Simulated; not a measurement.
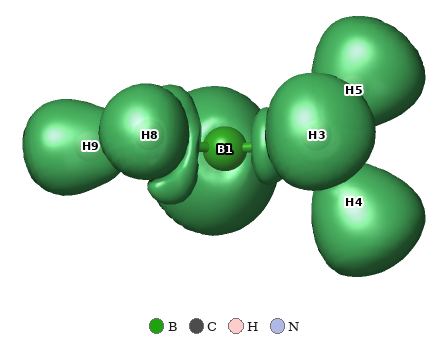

Figure. CH$_{6}$BN. Isosurface of the electron localisation function at 0.85 (green), seen from one side. Only the valence region is drawn (cores and ρ < 0.01 e/Å³ removed).

Level of theory: RKS PBE/def2-SVP.

Input file:

```
crystal:
  periodic: [false, false, false]
  atoms:
    - { symbol: B, position_ang: [0.0, 0.0, 0.0] }
    - { symbol: C, position_ang: [0.0, 0.0, 1.6] }
    - { symbol: H, position_ang: [-0.9996, -0.3092, 1.9705] }
    - { symbol: H, position_ang: [0.7676, -0.7111, 1.9705] }
    - { symbol: H, position_ang: [0.232, 1.0203, 1.9705] }
    - { symbol: H, position_ang: [1.0305, 0.0, -0.595] }
    - { symbol: "N", position_ang: [-1.3423, 0.0, -0.775] }
    - { symbol: H, position_ang: [-2.0112, -0.8164, -0.6764] }
    - { symbol: H, position_ang: [-1.5914, 0.8164, -1.4036] }
basis:
  gaussian: { orbitals: def2-SVP }
hamiltonian:
  xc: pbe
relax:
  f_tol: 0.02
  max_steps: 40
output:
  orbitals: {}
```

Launched as:

```sh
dft run input.yaml --threads 1 --pin off --max-ram 2048MiB --backend cpu --events-out ev --progress --plain --runs-dir out
```

The fields are those of the run's last geometry, not of the input's.

### What do the ELF domains correspond to?

The ELF exceeds this value in one region between bonded B–C atoms (shared pairs), one region between bonded B–N atoms (shared pairs) and six regions around hydrogen nuclei.

Values along some short contacts:
B–N (1.40 Å): the ELF peaks at about 0.90 between the atoms; a polar covalent bond. C–B (1.58 Å): the ELF peaks at about 0.95 between the atoms, as expected for localised, covalent bonding.

Cost: the PBE/def2-SVP relaxation behind this (9 atoms in its input) took 19 s of wall time on one thread of Arm Neoverse V2, with a peak memory of 0.13 GiB. The host was shared with other jobs. The program was a development build.
